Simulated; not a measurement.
## Offsets and T(E) for ZnSe/CdS

Is the second crystal in ZnSe/CdS a barrier for electrons, for holes, or both? The lead is ZnSe zinc blende(111) and the layer set into it CdS zinc blende(111), on a common net of side 4.2 Å (+3.5 % and +0.0 % against typed lattice constants near PBE's). Layer spacings come from each crystal relaxed along the normal on that net, and the joins take bond lengths estimated from both crystals. The first steps treat the bulk crystals alone. PBEsol has lattice constants of its own, so the true strain differs.

Main program and level: unnamed code; PBEsol DFT, plane waves, PAW files, in the first sound run; inputs show where later runs differ.

### 1. The starting structure

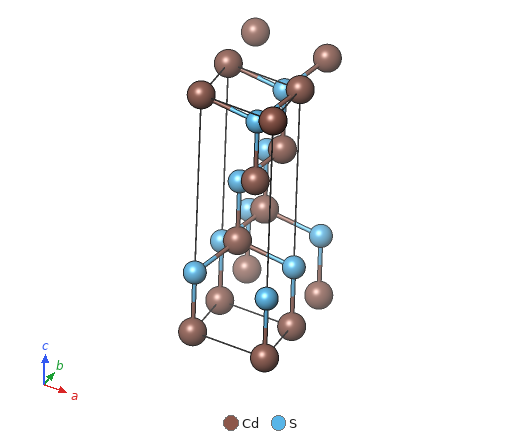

The cell as given, slightly off an axis (cadmium brown, sulfur blue). 1×2×1 cells are drawn. Bonds to atoms that aren't drawn are left out. Some periodic images of atoms are drawn too.

### 2. Relaxing along the normal, strain -0.0001, crystal CdS zinc blende(111)

The crystal is held to the common net and relaxed along the normal.

input.yaml reads:

```yaml
crystal:
  lattice:
    - [4.2, 0.0, 0.0]
    - [-2.1, 3.6373066959, 0.0]
    - [0.0, 0.0, 10.288749211]
  atoms:
    - { symbol: Cd, position: [0.0, 0.0, 0.0] }
    - { symbol: S, position: [0.0, 0.0, 0.25] }
    - { symbol: Cd, position: [0.3333333333, 0.6666666667, 0.3333333333] }
    - { symbol: S, position: [0.3333333333, 0.6666666667, 0.5833333333] }
    - { symbol: Cd, position: [0.6666666667, 0.3333333333, 0.6666666667] }
    - { symbol: S, position: [0.6666666667, 0.3333333333, 0.9166666667] }
kpoints:
  mp_grid: { grid: [6, 6, 4] }
scf:
  occupations: { method: fixed }
  max_iter: 120
hamiltonian:
  xc: pbesol
output: {}
relax:
  f_tol: 0.01
  max_steps: 40
  cell: { fix: [a, b, angles] }
```

The run is started by

```bash
$ dft run input.yaml --threads 4 --pin off --max-ram 10240MiB --backend cpu --events-out ev --progress --plain --runs-dir out
```

Numbers of over 12 decimals in the logs are rounded to 6 here.

The program printed:

```text
Engine: dft, aarch64-unknown-linux-gnu
Pseudopotentials: kind: paw
Pseudopotential: Cd, paw, valence charge 20, recommended cutoff 420 eV (normal), Cd.paw
Pseudopotential: S, paw, valence charge 6, recommended cutoff 420 eV (normal), S.paw
Functional definition: PBEsol
  exchange = pbesol_x
  correlation = pbesol_c
Crystal: 6 atoms, lattice volume = 157.178 Å³
Basis set: ecut = 420 eV, 2981 PW (Γ), exchange–correlation on 60×60×144 points (8 copies of the dense FFT grid, shifted against one another)
Bands: 47, of which v1, the nominal top of the filled ones, is band 39 counted from 1 (38 counted from 0)
Symmetry: 18 space group operations
Space group: R3m (ITA 160), of the structure as read, at distance tolerance 5.4e-5 Å
k-points: 24 of 144 (time reversal used)
Non-local potential: Cd, projectors of the file, l = 0: 3, l = 1: 2, l = 2: 2, l = 3: 1
Non-local potential: S, projectors of the file, l = 0: 2, l = 1: 2, l = 2: 2
PAW form: soft (Blöchl's): semilocal exchange-correlation on the pseudo side does not see the compensation charge
PAW frozen core: Cd, regenerated for the run's functional, and the local potential with it (the file was generated under x = pbe(κ = 0.804, μ = 0.219515), c = pbe(β = 0.066725))
PAW frozen core: S, regenerated for the run's functional, and the local potential with it (the file was generated under x = pbe(κ = 0.804, μ = 0.219515), c = pbe(β = 0.066725))
PAW one-centre angular grid: Cd, 590 points (default); XC on 64 Gauss nodes
PAW one-centre angular grid: S, 110 points (default); XC on 64 Gauss nodes
Initial density: superposition of atomic densities (neutral atoms: chi_scale 0, normalization atom), corrected by the library's trained network
Initial wavefunctions: pseudopotential atomic-orbital guess
Functional: x = pbesol(κ = 0.804, μ = 0.123457), c = pbesol(β = 0.046)
SCF iter   1: F=—  HF=-27210.589929 eV  |F-HF|=—  |Δ(HF+E_count)|=         —  Δρ=5.24e-3  dr2=6.09e-2  ethr=1.77e-3  ⟨swp⟩=5.0  Hψ=3496  notcnv=0  defer=129
preconditioner: auto → Resta (q_TF=auto, 2.428 Å⁻¹)  ε∞=4.8  [insulator: Δε(μ)=0.817 eV  Ē_g=11.094 eV  n_scr=36 (ndim 8)  ℏωp=21.8 eV  f_vac=0.147  ε∞_Penn≈4.8]
SCF iter   2: F=—  HF=-27210.574488 eV  |F-HF|=—  |Δ(HF+E_count)|=   1.54e-2  Δρ=1.94e-3  dr2=9.84e-3  ethr=7.81e-5  ⟨swp⟩=2.6  Hψ=1852  notcnv=0  defer=137
SCF iter   3: F=—  HF=-27210.572102 eV  |F-HF|=—  |Δ(HF+E_count)|=   2.39e-3  Δρ=4.67e-4  dr2=4.21e-4  ethr=1.26e-5  ⟨swp⟩=2.0  Hψ=1733  notcnv=0  defer=113
automatic band count: iteration 3 solves 46 bands in place of 47: the levels show a gap, and the empty bands left out lie too high to hold charge; the band table lists the bands solved (type scf.n_extra_bands for more)
SCF iter   4: F=—  HF=-27210.572286 eV  |F-HF|=—  |Δ(HF+E_count)|=   1.85e-4  Δρ=1.85e-4  dr2=8.38e-5  ethr=5.39e-7  ⟨swp⟩=2.7  Hψ=1656  notcnv=0  defer=106
SCF iter   5: F=—  HF=-27210.572375 eV  |F-HF|=—  |Δ(HF+E_count)|=   8.84e-5  Δρ=5.53e-5  dr2=5.67e-6  ethr=1.07e-7  ⟨swp⟩=2.1  Hψ=1728  notcnv=0  defer=40
SCF iter   6: F=—  HF=-27210.572386 eV  |F-HF|=—  |Δ(HF+E_count)|=   1.14e-5  Δρ=1.46e-5  dr2=3.29e-7  ethr=7.27e-9  ⟨swp⟩=2.0  Hψ=1704  notcnv=0  defer=64
SCF iter   7: F=-27210.572387 eV  HF=-27210.572387 eV  |F-HF|=1.83e-8  |Δ(HF+E_count)|=   5.83e-7  Δρ=2.03e-6  dr2=5.05e-9  ethr=1.28e-10  ⟨swp⟩=4.0  Hψ=3720  notcnv=0
SCF 1 converged in 7 iterations: F = -27210.572387 eV  dr2 = 5.05e-9
  greatest PAW one-centre occupation: 1.000 electrons in one spin orbital (limit 2), on the Cd atom at site 4 (counted from 0), in its partial waves of l = 0
relax step   1: F+E_penalty+E_count = -27210.57238682 eV  Δ(F+E_penalty+E_count) = +0.000e0 eV  max|allowed force component| = 1.307e-3 eV/Å  Δτ_max = 0.0000 Å  P = -3.157 GPa  Ω = 157.178 Å³  fix = [a, b, alpha, beta, gamma]  reactions: a -3.148, b -3.148 GPa  (7 SCF iters, dr2 threshold 1.00e-7 eV, accepted)
Crystal: 6 atoms, lattice volume = 151.388 Å³
Basis set: ecut = 420 eV, 2895 PW (Γ), exchange–correlation on 60×60×144 points (8 copies of the dense FFT grid, shifted against one another)
Initial density: handed on by an earlier stage of this run
Initial wavefunctions: those handed on with the density
iter 1 solved again at ethr=5.56e-6 eV; its pass at ethr=3.10e-3 eV (dr2=4.34e-3 eV) is discarded
SCF iter   1: F=—  HF=-27210.631610 eV  |F-HF|=—  |Δ(HF+E_count)|=         —  Δρ=2.29e-3  dr2=4.99e-3  ethr=5.56e-6  ⟨swp⟩=3.0  Hψ=4919  notcnv=0  defer=64
automatic band count: iteration 1 solves 44 bands in place of 47: the levels show a gap, and the empty bands left out lie too high to hold charge; the band table lists the bands solved (type scf.n_extra_bands for more)
preconditioner: auto → Resta (q_TF=auto, 2.443 Å⁻¹)  ε∞=5.5  [insulator: Δε(μ)=0.900 eV  Ē_g=10.430 eV  n_scr=36 (ndim 8)  ℏωp=22.2 eV  f_vac=0.124  ε∞_Penn≈5.5]
SCF iter   2: F=—  HF=-27210.630818 eV  |F-HF|=—  |Δ(HF+E_count)|=   7.92e-4  Δρ=1.22e-3  dr2=1.59e-3  ethr=5.56e-6  ⟨swp⟩=2.0  Hψ=1224  notcnv=0  defer=59
SCF iter   3: F=—  HF=-27210.630660 eV  |F-HF|=—  |Δ(HF+E_count)|=   1.58e-4  Δρ=2.53e-4  dr2=1.32e-4  ethr=2.03e-6  ⟨swp⟩=2.0  Hψ=1678  notcnv=0  defer=56
SCF iter   4: F=—  HF=-27210.630655 eV  |F-HF|=—  |Δ(HF+E_count)|=   4.76e-6  Δρ=1.06e-4  dr2=1.88e-5  ethr=1.69e-7  ⟨swp⟩=2.0  Hψ=1632  notcnv=0  defer=25
SCF iter   5: F=—  HF=-27210.630664 eV  |F-HF|=—  |Δ(HF+E_count)|=   9.55e-6  Δρ=3.25e-5  dr2=1.26e-6  ethr=2.41e-8  ⟨swp⟩=2.0  Hψ=1608  notcnv=0  defer=25
SCF iter   6: F=-27210.630667 eV  HF=-27210.630666 eV  |F-HF|=2.17e-7  |Δ(HF+E_count)|=   1.93e-6  Δρ=7.27e-6  dr2=1.13e-7  ethr=7.69e-10  ⟨swp⟩=4.0  Hψ=3631  notcnv=0
SCF 2 converged in 6 iterations: F = -27210.630667 eV  dr2 = 1.13e-7
relax step   2: F+E_penalty+E_count = -27210.63066656 eV  Δ(F+E_penalty+E_count) = -5.828e-2 eV  max|allowed force component| = 3.907e-2 eV/Å  Δτ_max = 0.0236 Å  P = -1.277 GPa  Ω = 151.388 Å³  energy of the carried Pulay correction = +7.781e-4 eV  fix = [a, b, alpha, beta, gamma]  reactions: a -2.014, b -2.014 GPa  (6 SCF iters, dr2 threshold 6.00e-7 eV, accepted)
Crystal: 6 atoms, lattice volume = 151.442 Å³
iter 1 solved again at ethr=3.29e-8 eV; its pass at ethr=3.10e-3 eV (dr2=2.56e-5 eV) is discarded
SCF iter   1: F=—  HF=-27210.631126 eV  |F-HF|=—  |Δ(HF+E_count)|=         —  Δρ=1.87e-4  dr2=2.98e-5  ethr=3.29e-8  ⟨swp⟩=2.2  Hψ=3996  notcnv=0  defer=65
automatic band count: iteration 1 solves 44 bands in place of 47: the levels show a gap, and the empty bands left out lie too high to hold charge; the band table lists the bands solved (type scf.n_extra_bands for more)
preconditioner: auto → Resta (q_TF=auto, 2.443 Å⁻¹)  ε∞=5.5  [insulator: Δε(μ)=0.877 eV  Ē_g=10.429 eV  n_scr=36 (ndim 8)  ℏωp=22.2 eV  f_vac=0.126  ε∞_Penn≈5.5]
SCF iter   2: F=—  HF=-27210.631087 eV  |F-HF|=—  |Δ(HF+E_count)|=   3.96e-5  Δρ=9.72e-5  dr2=7.67e-6  ethr=3.29e-8  ⟨swp⟩=2.6  Hψ=1556  notcnv=0  defer=65
SCF iter   3: F=—  HF=-27210.631086 eV  |F-HF|=—  |Δ(HF+E_count)|=   1.16e-6  Δρ=1.41e-5  dr2=3.55e-7  ethr=9.83e-9  ⟨swp⟩=2.0  Hψ=1528  notcnv=0  defer=65
SCF iter   4: F=-27210.631086 eV  HF=-27210.631086 eV  |F-HF|=1.46e-9  |Δ(HF+E_count)|=   9.94e-8  Δρ=4.80e-6  dr2=3.53e-8  ethr=1.23e-10  ⟨swp⟩=4.0  Hψ=3591  notcnv=0
SCF 3 converged in 4 iterations: F = -27210.631086 eV  dr2 = 3.53e-8
relax step   3: F+E_penalty+E_count = -27210.63108582 eV  Δ(F+E_penalty+E_count) = -4.193e-4 eV  max|allowed force component| = 1.210e-2 eV/Å  Δτ_max = 0.0026 Å  P = -1.311 GPa  Ω = 151.442 Å³  energy of the carried Pulay correction = +7.708e-4 eV  fix = [a, b, alpha, beta, gamma]  reactions: a -1.978, b -1.978 GPa  (4 SCF iters, dr2 threshold 9.59e-8 eV, accepted)
[...]
relax step   4: F+E_penalty+E_count = -27210.63114919 eV  Δ(F+E_penalty+E_count) = -6.337e-5 eV  max|allowed force component| = 2.544e-4 eV/Å  Δτ_max = 0.0017 Å  P = -1.296 GPa  Ω = 151.384 Å³  energy of the carried Pulay correction = +7.787e-4 eV  fix = [a, b, alpha, beta, gamma]  reactions: a -1.942, b -1.942 GPa  (5 SCF iters, dr2 threshold 9.15e-9 eV, accepted)
Initial wavefunctions: pseudopotential atomic-orbital guess (no wavefunctions were taken with the density)
iter 1 solved again at ethr=1.05e-7 eV; its pass at ethr=3.10e-3 eV (dr2=8.19e-5 eV) is discarded
SCF iter   1: F=—  HF=-27210.630396 eV  |F-HF|=—  |Δ(HF+E_count)|=         —  Δρ=7.04e-5  dr2=1.20e-6  ethr=1.05e-7  ⟨swp⟩=3.0  Hψ=6381  notcnv=0  defer=137
preconditioner: auto → Resta (q_TF=auto, 2.443 Å⁻¹)  ε∞=4.9  [insulator: Δε(μ)=0.876 eV  Ē_g=11.274 eV  n_scr=36 (ndim 8)  ℏωp=22.2 eV  f_vac=0.126  ε∞_Penn≈4.9]
SCF iter   2: F=—  HF=-27210.630343 eV  |F-HF|=—  |Δ(HF+E_count)|=   5.33e-5  Δρ=3.38e-5  dr2=3.16e-7  ethr=1.54e-9  ⟨swp⟩=2.0  Hψ=1736  notcnv=0  defer=114
SCF iter   3: F=—  HF=-27210.630343 eV  |F-HF|=—  |Δ(HF+E_count)|=   2.97e-7  Δρ=8.13e-6  dr2=1.60e-8  ethr=4.06e-10  ⟨swp⟩=2.1  Hψ=1448  notcnv=0  defer=114
SCF iter   4: F=—  HF=-27210.630343 eV  |F-HF|=—  |Δ(HF+E_count)|=   1.63e-8  Δρ=6.38e-7  dr2=2.19e-10  ethr=2.05e-11  ⟨swp⟩=2.0  Hψ=1860  notcnv=0  defer=114
SCF iter   5: F=-27210.630343 eV  HF=-27210.630343 eV  |F-HF|=7.28e-12  |Δ(HF+E_count)|=  3.13e-10  Δρ=1.12e-7  dr2=1.87e-11  ethr=1.00e-12  ⟨swp⟩=4.0  Hψ=3585  notcnv=0
SCF 5 converged in 5 iterations: F = -27210.630343 eV  dr2 = 1.87e-11
relax step   5: F+E_penalty+E_count = -27210.63034312 eV  Δ(F+E_penalty+E_count) = +8.061e-4 eV  max|allowed force component| = 2.920e-4 eV/Å  Δτ_max = 0.0000 Å  P = -1.295 GPa  Ω = 151.384 Å³  fix = [a, b, alpha, beta, gamma]  reactions: a -1.941, b -1.941 GPa  stress off target by 4.21e-3 GPa on what of the cell is left free  SCF on the basis re-selected at this cell (its energy is not comparable with the rows above)  (5 SCF iters)
basis re-selected at this cell: Δ(F+E_penalty+E_count) = +8.061e-4 eV, ΔP = +0.001 GPa vs the last step (what re-selecting the basis moved, of the pressure what is left beyond the Pulay correction that the steps carried, after the strain that the cell walked since its last selection, with what the two solves' SCF thresholds leave and, on support functions, any second-order correction that the steps lacked; it is no m [...]
SCF converged after 5 iterations
Free energy (F): -27210.630343 eV
Harris-Foulkes:  -27210.630343 eV  (|F-HF|=7.28e-12)
Internal energy: -27210.630343 eV  (E = F + TS)
E sigma→0 (E₀):  -27210.630343 eV
Fermi energy:    6.645549 eV
--- Per-component energies (eV) ---
  E_band       = -1541.861445
  E_kinetic    = 1832.312540
  E_local      = -12112.703236  (includes V_loc(G=0)·N_el)
  E_nonlocal   = 196.354378
  E_hartree    = 5549.899205
  E_xc         = -812.896342
  E_vxc        = -922.785646  (∫ρ·V_xc dr)
  E_paw        = -13794.860673  (= ΣΔE_a)
  E_vpaw       = -1634.837852  (= ΣTr[D̂ρ^β])
  E_aug_tail   = 0.000043  (compensation charges beyond the density's cutoff)
  E_ewald      = -8069.947985
  E_core_change = 1.211727  (= ΣΔE_core)
  E_smearing   = -0.000000  (= −TS)
  E_closure    = 0.000000  (closes the sum)
  Σ components = -27210.630343   (vs F -27210.630343, Δ=0.00e0)
--- Forces (eV/Å), atoms counted from 1 ---
  atom   1  Cd    -0.00000000     0.00000000    -0.00029178
  atom   2  S      0.00000000    -0.00000000     0.00029216
  atom   3  Cd     0.00000000     0.00000000    -0.00029178
  atom   4  S      0.00000000    -0.00000000     0.00029216
  atom   5  Cd     0.00000000     0.00000000    -0.00029178
  atom   6  S      0.00000000    -0.00000000     0.00029216
  max |Σ_I F_I| component: 1.13e-6 eV/Å
--- Stress (GPa, compression-positive) ---
       -1.940734       0.000000      -0.000000
        0.000000      -1.940734      -0.000000
       -0.000000      -0.000000      -0.004213
  P = ⅓ Tr σ = -1.2952 GPa (-12.952 kbar)
--- Relaxed structure (4 steps of the walk, 4 accepted, 1 SCFs on fresh bases) ---
  F+E_penalty+E_count = -27210.63034312 eV   max|allowed force component| = 2.920e-4 eV/Å   (the final SCF, on the basis selected at the relaxed cell)
  cell:  # Å, volume = 151.3839 Å³
    - [4.200000, 0, 0]
    - [-2.100000, 3.637307, 0]
    - [0, 0, 9.909469]
  atoms:
    - { symbol: Cd, position: [-4.914848864253811e-19, 0, -0.00271068] }
    - { symbol: S, position: [4.914848864253811e-19, 0, 0.252711] }
    - { symbol: Cd, position: [0.333333, 0.666667, 0.330623] }
    - { symbol: S, position: [0.333333, 0.666667, 0.586044] }
    - { symbol: Cd, position: [0.666667, 0.333333, 0.663956] }
    - { symbol: S, position: [0.666667, 0.333333, 0.919377] }
```

Run time: 12 s. Hardware: 4 threads of Arm Neoverse V2, shared host; peak memory 0.5 GiB; 45 s of CPU time.

Relaxation path:

| step | energy less that of the first step (eV) | largest force component (eV/Å) | pressure (GPa) | volume (Å³) |
| --- | --- | --- | --- | --- |
| 1 | 0.0000 | 0.0013 | -3.16 | 157.18 |
| 2 | -0.0583 | 0.0391 | -1.28 | 151.39 |
| 3 | -0.0587 | 0.0121 | -1.31 | 151.44 |
| 4 | -0.0588 | 0.0003 | -1.30 | 151.38 |
| 5* | -0.0580 | 0.0003 | -1.30 | 151.38 |

Relaxation steps marked * repeat the geometry before them on a plane-wave basis chosen anew for their cell, so energy and pressure can jump there.

Forces are held to the 18 operations that the run works with; a distortion that breaks them can't arise in this run.

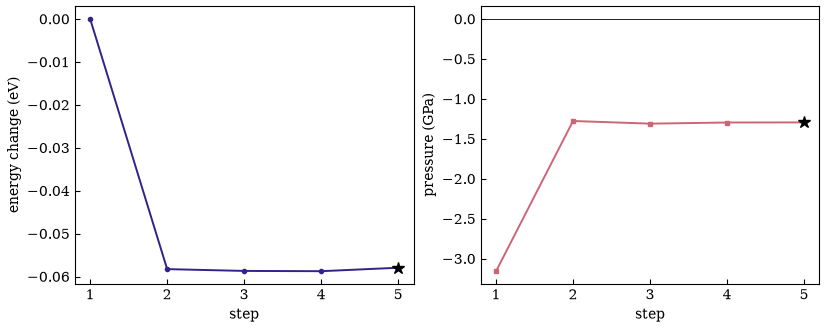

Energy and pressure along the relaxation. Stars mark steps on a basis chosen anew.

| cell as run | before | after | change |
| --- | --- | --- | --- |
| a (Å) | 4.200 | 4.200 | +0.0 % |
| b (Å) | 4.200 | 4.200 | +0.0 % |
| c (Å) | 10.289 | 9.909 | -3.7 % |
| volume (Å³/atom) | 26.20 | 25.23 | -3.7 % |

The atoms that moved most (Å, as changes of fractional coordinates times the final cell):

| atom | dx | dy | dz | length |
| --- | --- | --- | --- | --- |
| S6 | 0.000 | 0.000 | 0.027 | 0.027 |
| Cd1 | 0.000 | 0.000 | -0.027 | 0.027 |
| Cd3 | 0.000 | 0.000 | -0.027 | 0.027 |
| S2 | 0.000 | 0.000 | 0.027 | 0.027 |
| Cd5 | 0.000 | 0.000 | -0.027 | 0.027 |
| S4 | 0.000 | 0.000 | 0.027 | 0.027 |

The relaxed structure:

```xyz
6
Lattice="4.2000 0.0000 0.0000 -2.1000 3.6373 0.0000 0.0000 0.0000 9.9095" Properties=species:S:1:pos:R:3 pbc="T T T"
Cd    0.0000    0.0000   -0.0269
S     0.0000    0.0000    2.5042
Cd    0.0000    2.4249    3.2763
S     0.0000    2.4249    5.8074
Cd    2.1000    1.2124    6.5795
S     2.1000    1.2124    9.1105
```

This step gave:

```
free energy  : -27210.6303 eV
Fermi energy : 6.646 eV
pressure     : -1.295 GPa
```

The relaxation ends with a largest force component of 2.9e-4 eV/Å.

### 3. The bulk crystal and its band edges, strain -0.0001, crystal CdS zinc blende(111)

The band edges of this cell are searched, off the mesh as well.

input.yaml reads:

```yaml
crystal:
  lattice:
    - [4.2, 0.0, 0.0]
    - [-2.1, 3.6373066959, 0.0]
    - [0.0, 0.0, 9.9094691574]
  atoms:
    - { symbol: Cd, position: [0.0, 0.0, -0.0027106778] }
    - { symbol: S, position: [0.0, 0.0, 0.2527106778] }
    - { symbol: Cd, position: [0.3333333333, 0.6666666667, 0.3306226555] }
    - { symbol: S, position: [0.3333333333, 0.6666666667, 0.5860440112] }
    - { symbol: Cd, position: [0.6666666667, 0.3333333333, 0.6639559888] }
    - { symbol: S, position: [0.6666666667, 0.3333333333, 0.9193773445] }
kpoints:
  mp_grid: { grid: [8, 8, 4] }
  band_path: { path: [VBM, CBM], npoints: 24 }
scf:
  occupations: { method: fixed }
  max_iter: 120
hamiltonian:
  xc: pbesol
output:
  eigenvalues: true
checkpoint:
  write: CdS.run
  compress: false
  write_wavefunctions: false
```

The program printed:

```text
[...]
Crystal: 6 atoms, lattice volume = 151.384 Å³
Basis set: ecut = 420 eV, 2895 PW (Γ)
Bands: 47, of which v1, the nominal top of the filled ones, is band 39 counted from 1 (38 counted from 0)
Symmetry: 18 space group operations
[...]
k-points: 35 of 256 (time reversal used)
[...]
SCF iter   1: F=—  HF=-27210.650595 eV  |F-HF|=—  |Δ(HF+E_count)|=         —  Δρ=5.30e-3  dr2=5.86e-2  ethr=1.77e-3  ⟨swp⟩=5.0  Hψ=5106  notcnv=0  defer=195
[...]
SCF iter   7: F=-27210.633724 eV  HF=-27210.633724 eV  |F-HF|=1.54e-8  |Δ(HF+E_count)|=   5.41e-7  Δρ=1.94e-6  dr2=4.44e-9  ethr=1.28e-10  ⟨swp⟩=9.3  Hψ=5770  notcnv=0
SCF 1 converged in 7 iterations: F = -27210.633724 eV  dr2 = 4.44e-9
[...]
NSCF: frozen V_eff on 34 k-points
[...]
SCF converged after 7 iterations
Free energy (F): -27210.633724 eV
[...]
Internal energy: -27210.633724 eV  (E = F + TS)
E sigma→0 (E₀):  -27210.633724 eV
Fermi energy:    6.644758 eV
[...]
--- Band table (eV; the first three rows and the last of 35) ---
  k-point 0: bands = [... 35 lower, 5.9240, 6.5221, 6.5221, 6.6448, 7.5211, 9.2345, 9.2345, 12.8491, ... 4 higher]
  k-point 1: bands = [... 35 lower, 6.1101, 6.1101, 6.4629, 6.4629, 8.0291, 9.1002, 9.2283, 12.8033, ... 4 higher]
  k-point 2: bands = [... 35 lower, 6.3081, 6.3081, 6.3081, 6.3081, 8.6816, 8.6816, 9.2128, 12.7815, ... 4 higher]
  k-point 34: bands = [... 35 lower, 4.6337, 4.9512, 4.9512, 5.4519, 10.8875, 11.5446, 11.5446, 11.8480, ... 4 higher]
```

It took 15 s on 4 threads; peak memory 0.5 GiB.

Numbers from this step:

```
free energy         : -27210.6337 eV
Fermi energy        : 6.645 eV
gap on the k-mesh   : 0.8763 eV
gap on path         : 0.8763 eV, by band count; negative where bands overlap
edge places on path : 0, 0 1/A along the path
```

Levels at VBM (eV): -7.75, -7.75, -7.72, -7.65, -7.65, -7.65, -7.65, -7.28, -7.28, -7.26, -7.26, -7.26, -7.26, -7.26, -7.26, -3.35, -3.35, -0.72, -0.72, -0.72, -0.72, -0.12, -0.12, 0.00, 0.88, 2.59, 2.59, 6.20, 6.20, 6.58, 6.58, 6.68.

The searched edges give 0.876 eV, as on the mesh.

(Part 1 of 6 ends here.)

[Logs are printed without paths, hosts, clocks, repeated set-up lines and the standing remarks that a program may print on its own settings, such as how far it seeks lower states.]

[Hosts, paths, dates, database ids (printed as entryN), source tags and the programs' standing remarks are cut or masked in the printed files.]
